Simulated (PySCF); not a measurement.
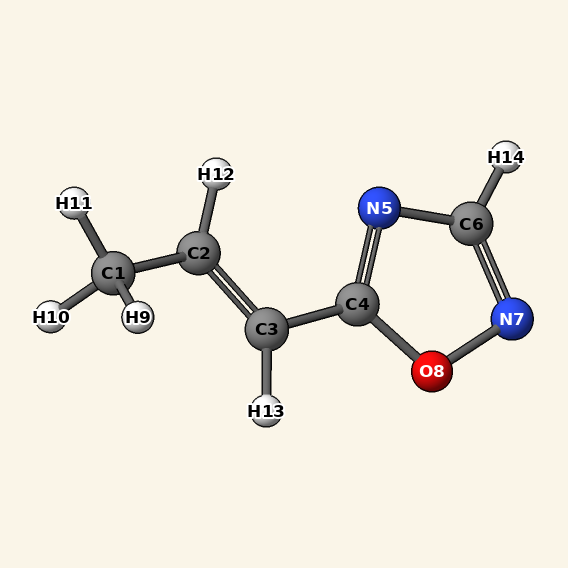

The questions are on isotropic NMR shieldings of the N atoms. Geometry: a frame of a GFN2-xTB molecular-dynamics simulation, not a minimum. Properties computed with GIAO PBE0/pcSseg-1 NMR shielding, non-relativistic, gas phase (PySCF 2.14.0).

Give the isotropic NMR shieldings of the N atoms atom by atom.

| atom | σ (ppm) |
| --- | --- |
| N5 | −7.6 |
| N7 | −145.3 |

Run time: the PBE0/pcSseg-1 NMR shielding run behind this (14 atoms in its input) took 49 s of wall time on one thread (processor not recorded).
